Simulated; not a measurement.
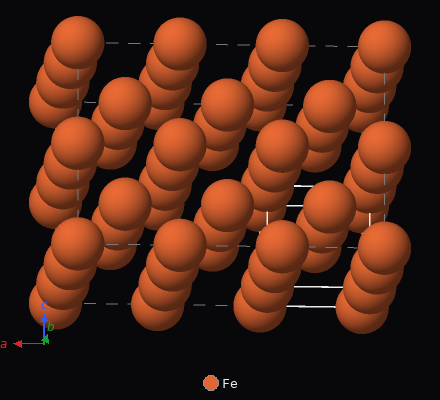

Fe (Im-3m, No. 229): the input geometry of an electronic-structure calculation (not necessarily at equilibrium).

```cif
data_structure
_symmetry_space_group_name_H-M 'P 1'
_symmetry_Int_Tables_number 1
_cell_length_a 2.8700
_cell_length_b 2.8700
_cell_length_c 2.8700
_cell_angle_alpha 90.000
_cell_angle_beta 90.000
_cell_angle_gamma 90.000
_cell_volume 23.64
loop_
_atom_site_label
_atom_site_type_symbol
_atom_site_fract_x
_atom_site_fract_y
_atom_site_fract_z
_atom_site_occupancy
Fe1 Fe 0.00000 0.00000 0.00000 1
Fe2 Fe 0.50000 0.50000 0.50000 1
```

### What will an integrated-DPC-like image along [001] show? Simulated as the projected potential of neutral atoms (B = 0.5 Å²) blurred by a 0.79 Å probe, the thin-sample limit of integrated differential phase contrast. Shot noise was added.

The columns repeat on a square net with a repeat of 2.03 Å (plane group p4mm). All columns are alike (Fe). The shortest distance between visible columns is 2.03 Å in projection. Along the beam the structure repeats every 2.87 Å (by the cell; the image doesn't show it).

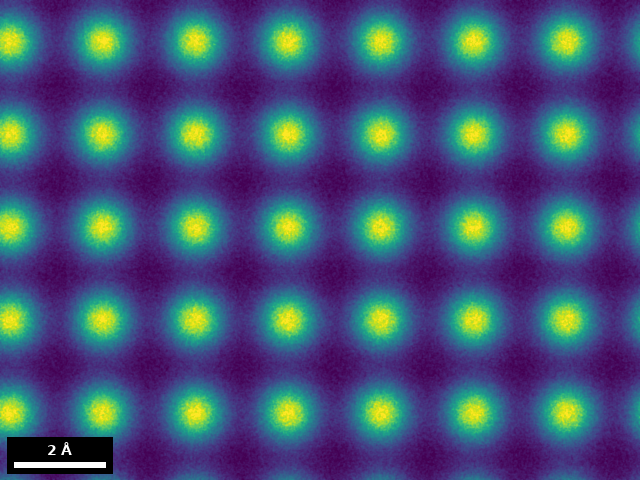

The simulated image.

Time and hardware: a run of the PBE single point behind this took 0.67 s (wall time) on 8 threads (processor not recorded). The program was a development build.
